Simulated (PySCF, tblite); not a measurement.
# C5H10N3O+: vibronic structure

What do calculations give for the vibronic structure of C5H10N3O+ (`NC(N)=C/C=C(\O)C=[NH2+]`)?

Programs: tblite 0.8.0 and PySCF 2.14.0, with routines of our own; each step states its level. All values are computed. Atoms count from 0.

## (1) The starting structure

19 atoms, charge 1, multiplicity 1; geometry from: force field or distance geometry start.

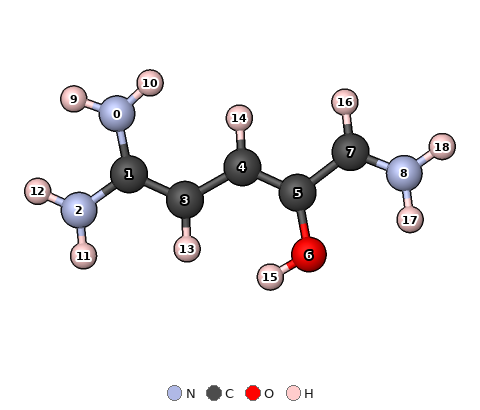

The starting geometry (nitrogen light blue, carbon dark grey, oxygen red, hydrogen pink).

## (2) Geometry optimisation with GFN2-xTB

Job settings and geometry (Å):

```
{"job": {"kind": "relax", "xc": "GFN2-xTB", "basis": "xTB"}, "charge": 1, "multiplicity": 1}
N      2.323100    -1.525300    -0.449700
C      2.181900    -0.193700    -0.226500
N      3.344900     0.511700    -0.198000
C      1.009900     0.433000    -0.008000
C     -0.308600    -0.186400    -0.016800
C     -1.468200     0.399600     0.330300
O     -1.603600     1.676100     0.835000
C     -2.705100    -0.375200     0.189200
N     -3.839000     0.122800     0.503200
H      3.235700    -1.906300    -0.583700
H      1.534600    -2.163300    -0.419300
H      3.340200     1.511600    -0.048900
H      4.210100     0.051900    -0.369000
H      1.061900     1.494800     0.177600
H     -0.332500    -1.197400    -0.397100
H     -0.722800     2.065800     0.986500
H     -2.671000    -1.405200    -0.201300
H     -3.881700     1.077900     0.862000
H     -4.719600    -0.383200     0.415200
```

The run is started by

```console
OMP_NUM_THREADS=1 python excited_run.py task.json out
```

One launch serves the whole session: the jobs run in the order shown.

What it wrote:

```text
step      E/eV     max force
  0    -767.13200    3.849
  1    -767.42640    1.748
  2    -767.50371    0.567
  3    -767.51864    0.388
  4    -767.53467    0.338
  5    -767.54163    0.207
  6    -767.54539    0.159
  7    -767.54847    0.131
  8    -767.55018    0.102
  9    -767.55119    0.081
 10    -767.55225    0.092
 11    -767.55349    0.111
 12    -767.55472    0.108
 13    -767.55584    0.081
 14    -767.55677    0.075
 15    -767.55743    0.058
 16    -767.55782    0.056
 17    -767.55811    0.044
 18    -767.55841    0.055
 19    -767.55875    0.045
 20    -767.55908    0.042
 21    -767.55933    0.035
 22    -767.55952    0.031
 23    -767.55970    0.033
 24    -767.55990    0.034
 25    -767.56011    0.036
 26    -767.56031    0.036
 27    -767.56052    0.035
 28    -767.56075    0.038
 29    -767.56100    0.036
 30    -767.56124    0.038
 31    -767.56143    0.035
 32    -767.56163    0.036
 33    -767.56189    0.040
 34    -767.56222    0.039
 35    -767.56253    0.048
 36    -767.56273    0.039
 37    -767.56287    0.030
 38    -767.56300    0.030
 39    -767.56316    0.038
 40    -767.56330    0.037
 41    -767.56340    0.023
 42    -767.56348    0.022
 43    -767.56356    0.021
 44    -767.56362    0.019
 45    -767.56366    0.014
 46    -767.56371    0.017
 47    -767.56376    0.021
 48    -767.56383    0.019
 49    -767.56388    0.017
 50    -767.56393    0.014
 51    -767.56397    0.018
 52    -767.56402    0.019
 53    -767.56406    0.012
 54    -767.56408    0.012
 55    -767.56410    0.012
 56    -767.56413    0.018
 57    -767.56418    0.021
 58    -767.56422    0.017
 59    -767.56425    0.011
 60    -767.56428    0.016
 61    -767.56431    0.017
 62    -767.56434    0.014
 63    -767.56436    0.010
```

Relaxation path: (not every step is listed)

```tsv
step	energy from step 0 (eV)	largest force (eV/Å)
0	0.0000	3.8490
1	-0.2944	1.7483
2	-0.3717	0.5668
3	-0.3866	0.3883
4	-0.4027	0.3378
5	-0.4096	0.2067
6	-0.4134	0.1592
7	-0.4165	0.1308
8	-0.4182	0.1020
13	-0.4238	0.0814
18	-0.4264	0.0546
23	-0.4277	0.0333
28	-0.4288	0.0375
33	-0.4299	0.0396
38	-0.4310	0.0298
43	-0.4316	0.0212
48	-0.4318	0.0191
53	-0.4321	0.0119
58	-0.4322	0.0175
59	-0.4323	0.0114
60	-0.4323	0.0164
61	-0.4323	0.0166
62	-0.4323	0.0144
63	-0.4324	0.0100
```

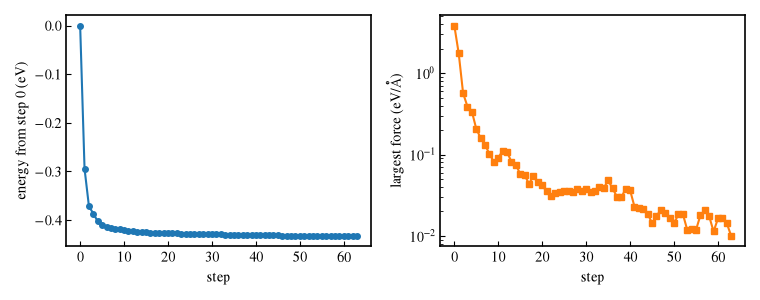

Energy and force, step by step.

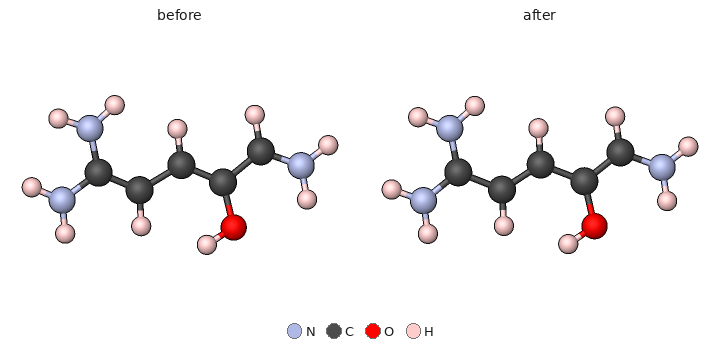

The geometry before (left) and after (right).

Distances of close pairs at the start and the end, largest changes first:

```tsv
bond	before (Å)	after (Å)	change (Å)
C5–C7	1.466	1.385	-0.081
C3–C4	1.457	1.379	-0.078
C1–C3	1.347	1.410	+0.063
C4–C5	1.345	1.400	+0.055
C7–N8	1.278	1.327	+0.050
C7–H16	1.102	1.079	-0.023
C1–N2	1.361	1.338	-0.022
N0–C1	1.358	1.336	-0.022
```

The next job starts from the end point, and lists it.

## (3) Vibrational analysis with GFN2-xTB

Job settings and geometry (Å):

```
{"job": {"kind": "ir", "xc": "GFN2-xTB", "basis": "xTB"}, "charge": 1, "multiplicity": 1}
N      2.336747    -1.518663    -0.499786
C      2.214098    -0.219665    -0.213755
N      3.326128     0.524479    -0.206081
C      0.976909     0.388792     0.082970
C     -0.252377    -0.233770     0.042810
C     -1.486336     0.355704     0.342566
O     -1.627258     1.651139     0.765485
C     -2.665201    -0.359737     0.213010
N     -3.848931     0.178382     0.479888
H      3.234974    -1.922707    -0.704071
H      1.539353    -2.127847    -0.484366
H      3.283733     1.512420    -0.028137
H      4.225039     0.126917    -0.421017
H      1.038326     1.436365     0.341301
H     -0.312782    -1.269637    -0.257026
H     -0.768988     2.068241     0.885615
H     -2.638920    -1.386441    -0.117712
H     -3.878018     1.141009     0.782804
H     -4.706301    -0.335730     0.376309
```

What it wrote:

```text
mode    cm-1     km/mol
  1      40.8      0.02
  2      90.8      3.95
  3     113.3      3.23
  4     177.7      4.77
  5     233.7     69.30
  6     243.1     17.20
  7     275.4      2.50
  8     283.7     13.13
  9     320.9     53.42
 10     360.7      3.14
 11     420.1    284.35
 12     425.6    400.80
 13     461.7     41.79
 14     493.0     63.55
 15     497.1      5.10
 16     511.3     60.63
 17     514.2      3.16
 18     588.9      0.83
 19     611.0      5.16
 20     640.8      5.21
 21     750.3     21.57
 22     860.3     17.42
 23     898.8     12.61
 24     907.7     48.30
 25     945.6      3.95
 26    1007.4      0.11
 27    1019.6     33.37
 28    1032.6    129.32
 29    1145.1    223.00
 30    1218.8     14.35
 31    1264.2    211.54
 32    1291.2     14.08
 33    1316.9     59.76
 34    1370.6     45.34
 35    1401.9     89.21
 36    1426.0     42.37
 37    1459.1    120.92
 38    1494.3   2720.54
 39    1555.9    382.47
 40    1580.5    553.08
 41    1635.6     29.66
 42    3072.4      2.83
 43    3085.2     27.28
 44    3101.7     21.38
 45    3438.0    330.88
 46    3478.8    118.15
 47    3484.8    143.02
 48    3522.9     97.61
 49    3539.9     38.19
 50    3549.2     16.19
 51    3563.4     20.11
```

Which atoms move in the most intense modes:

```tsv
cm⁻¹	km/mol	atoms
420	284.4	H12 28 %, H9 15 %, H11 13 %, H18 11 %
426	400.8	H18 48 %, H9 10 %
1145	223.0	H15 56 %, H16 11 %
1264	211.5	H13 57 %, H16 16 %
1494	2720.5	C1 30 %, C3 11 %, C7 10 %
1556	382.5	C4 35 %, C5 26 %
1580	553.1	C1 49 %, N0 18 %
3438	330.9	H17 77 %, H18 19 %
```

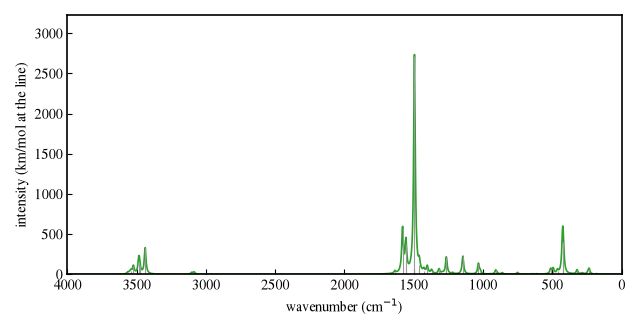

The infrared spectrum from these modes, unscaled. Lines are broadened to a width of 14 cm⁻¹ (Lorentzian).

## (4) Vibronic structure: TDDFT B3LYP/def2-SV(P)

The job, as its differences from that of step 3:

```diff
@@ -1,2 +1,2 @@
-{"job": {"kind": "ir", "xc": "GFN2-xTB", "basis": "xTB"}, "charge": 1, "multiplicity": 1}
+{"job": {"kind": "vib", "xc": "B3LYP", "basis": "def2-SV(P)", "tda": false}, "charge": 1, "multiplicity": 1}
 N      2.336747    -1.518663    -0.499786
```

Method: TDDFT B3LYP/def2-SV(P) vertical-gradient vibronic structure (displaced harmonic oscillators, Condon), gas phase.

What it wrote:

```text
final grid: 71160 points
cycle   1  E = -435.3475359046  dE =  1.799e+00  |g| = 7.007e-01  |ddm| = 4.856e+00
cycle   2  E = -435.2459477666  dE =  1.016e-01  |g| = 1.014e+00  |ddm| = 1.863e+00
cycle   3  E = -435.4457032593  dE = -1.998e-01  |g| = 1.298e-01  |ddm| = 1.236e+00
cycle   4  E = -435.4490584973  dE = -3.355e-03  |g| = 4.151e-02  |ddm| = 1.728e-01
cycle   5  E = -435.4493640020  dE = -3.055e-04  |g| = 2.079e-02  |ddm| = 6.621e-02
cycle   6  E = -435.4494707231  dE = -1.067e-04  |g| = 7.929e-03  |ddm| = 3.416e-02
cycle   7  E = -435.4494883066  dE = -1.758e-05  |g| = 2.111e-03  |ddm| = 1.151e-02
cycle   8  E = -435.4494894783  dE = -1.172e-06  |g| = 4.365e-04  |ddm| = 2.727e-03
cycle   9  E = -435.4494895170  dE = -3.868e-08  |g| = 2.242e-04  |ddm| = 7.170e-04
cycle  10  E = -435.4494895297  dE = -1.266e-08  |g| = 4.358e-05  |ddm| = 2.688e-04
cycle  11  E = -435.4494895301  dE = -3.705e-10  |g| = 2.059e-05  |ddm| = 5.938e-05
converged SCF energy = -435.4494895301

Singlet excitations (eV, f): 3.788 (0.8291)  5.263 (0.0008)  5.640 (0.0026)  5.691 (0.0672)  5.829 (0.0017)  5.975 (0.1345)

State S1  3.7885 eV  f = 0.82910  H->L 0.98
  relaxed dipole 1.981 D, largest gradient of the excitation energy 0.0261 Eh/bohr
  mode    cm-1        S   lambda/meV  Raman
   10    360.7    0.9880      44.2   1.000
   17    514.2    0.1796      11.4   0.369
   15    497.1    0.1353       8.3   0.260
    3    113.3    0.5512       7.7   0.055
   39   1555.9    0.0357       6.9   0.671
   32   1291.2    0.0264       4.2   0.343
   27   1019.6    0.0257       3.2   0.208
   33   1316.9    0.0194       3.2   0.262
   41   1635.6    0.0102       2.1   0.212
   36   1426.0    0.0113       2.0   0.179
    5    233.7    0.0670       1.9   0.028
    9    320.9    0.0390       1.6   0.031
  reorganisation energy 0.1072 eV, total S 2.276, 0-0 3.6813 eV
  absorption maximum 3.743 eV, width 0.182 eV

State S4  5.6906 eV  f = 0.06719  H-1->L 0.87
  relaxed dipole 2.661 D, largest gradient of the excitation energy 0.0693 Eh/bohr
  mode    cm-1        S   lambda/meV  Raman
   10    360.7    2.1666      96.9   0.390
   41   1635.6    0.2701      54.8   1.000
   38   1494.3    0.2198      40.7   0.679
   39   1555.9    0.1991      38.4   0.667
   27   1019.6    0.1076      13.6   0.155
    6    243.1    0.4459      13.4   0.036
   32   1291.2    0.0813      13.0   0.188
   35   1401.9    0.0548       9.5   0.149
   17    514.2    0.1012       6.5   0.037
    7    275.4    0.1707       5.8   0.018
   20    640.8    0.0727       5.8   0.041
   28   1032.6    0.0346       4.4   0.051
  reorganisation energy 0.3455 eV, total S 4.843, 0-0 5.3452 eV
  absorption maximum 5.629 eV, width 0.494 eV

State S6  5.9745 eV  f = 0.13450  H-2->L 0.92
  relaxed dipole 8.374 D, largest gradient of the excitation energy 0.1382 Eh/bohr
  mode    cm-1        S   lambda/meV  Raman
   38   1494.3    1.5067     279.1   1.000
   41   1635.6    0.6220     126.1   0.495
   10    360.7    1.4138      63.2   0.055
   36   1426.0    0.2114      37.4   0.128
   15    497.1    0.5480      33.8   0.040
   31   1264.2    0.1919      30.1   0.091
   34   1370.6    0.1480      25.1   0.083
   35   1401.9    0.1132      19.7   0.066
   37   1459.1    0.0911      16.5   0.058
   27   1019.6    0.1246      15.7   0.038
   39   1555.9    0.0789      15.2   0.057
   32   1291.2    0.0899      14.4   0.045
  reorganisation energy 0.7429 eV, total S 6.634, 0-0 5.2317 eV
  absorption maximum 5.884 eV, width 0.808 eV

State T1  1.8629 eV  f = 0.00000  H->L 0.99
  relaxed dipole 1.857 D, largest gradient of the excitation energy 0.0299 Eh/bohr
  mode    cm-1        S   lambda/meV  Raman
   10    360.7    0.7348      32.9   0.719
   32   1291.2    0.0798      12.8   1.000
    3    113.3    0.8455      11.9   0.082
   33   1316.9    0.0688      11.2   0.898
   36   1426.0    0.0509       9.0   0.778
   17    514.2    0.1202       7.7   0.239
    5    233.7    0.2642       7.7   0.109
   15    497.1    0.0764       4.7   0.142
   38   1494.3    0.0238       4.4   0.399
   27   1019.6    0.0332       4.2   0.260
    6    243.1    0.0993       3.0   0.044
    9    320.9    0.0600       2.4   0.046
  reorganisation energy 0.1208 eV, total S 2.591, 0-0 1.7421 eV
  absorption maximum 1.804 eV, width 0.202 eV
```

It took 50 s on 1 thread of Arm Neoverse V1, shared host; peak memory 0.89 GiB.

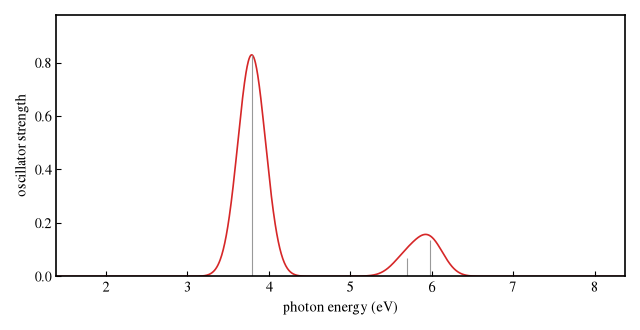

Absorption lines of the singlets. Lines are broadened to a width of 0.40 eV (Gaussian).

Orbitals, density, ELF and potential are computed afterwards from the orbital file.

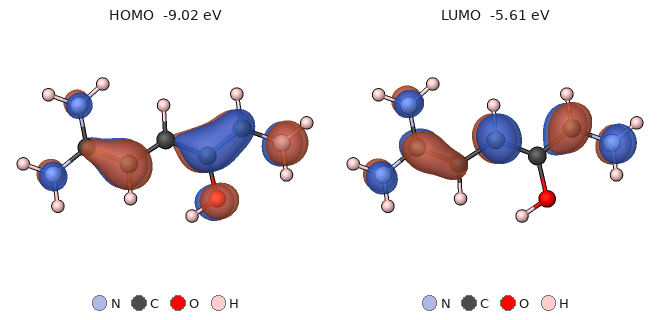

Frontier orbitals at B3LYP/def2-SV(P); each surface holds 70 % of the orbital's density, blue and red mark the sign.

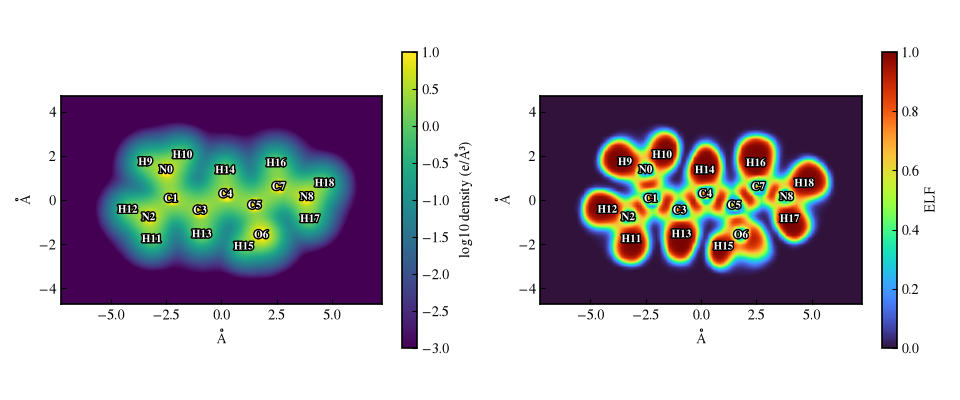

Density (left) and ELF (right) in a plane through or near 19 of the atoms.

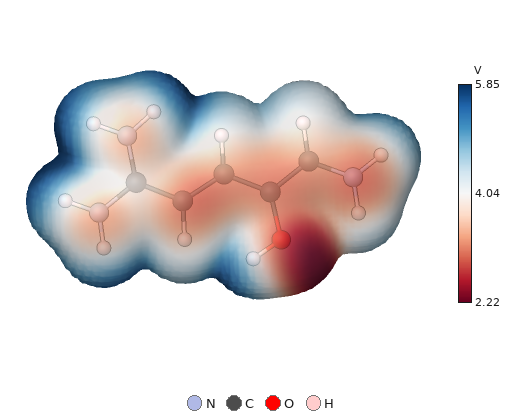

The potential that a unit positive charge feels on the 0.002 e/bohr³ surface, from 2.22 V near O6 to 5.85 V near H9.

## (5) Results

| quantity | value |
| --- | --- |
| strongest single infrared mode (GFN2-xTB) | 1494 cm⁻¹, 2721 km/mol |
| zero-point energy (GFN2-xTB) | 95.4 kcal/mol |
| S1: vertical, reorganisation, 0-0, total S (step 4, TDDFT B3LYP/def2-SV(P), modes from GFN2-xTB) | 3.79, 0.11, 3.68 eV; 2.3 |
| S4: vertical, reorganisation, 0-0, total S (step 4, TDDFT B3LYP/def2-SV(P), modes from GFN2-xTB) | 5.69, 0.35, 5.35 eV; 4.8 |
| S6: vertical, reorganisation, 0-0, total S (step 4, TDDFT B3LYP/def2-SV(P), modes from GFN2-xTB) | 5.97, 0.74, 5.23 eV; 6.6 |

**Reading.** No mode is imaginary among the 51: a minimum at this level. The strongest single mode, at 1494 cm⁻¹, has its largest shares on C1, C3 and C7 (the list is cut at 3 atoms). GFN2-xTB is a fitted tight-binding method: band positions and strengths are rough. Its intensities can rank the bands wrongly. The vibronic model keeps the ground-state modes (from xTB) and shifts them along the gradient alone, so it can miss much of the relaxation that a full optimisation finds. By nearest atom (B3LYP/def2-SV(P)), the HOMO sits on C3, C5 about 20 % each; N8 14 % and the LUMO on C4, C7 about 21 % each; C1 16 %.
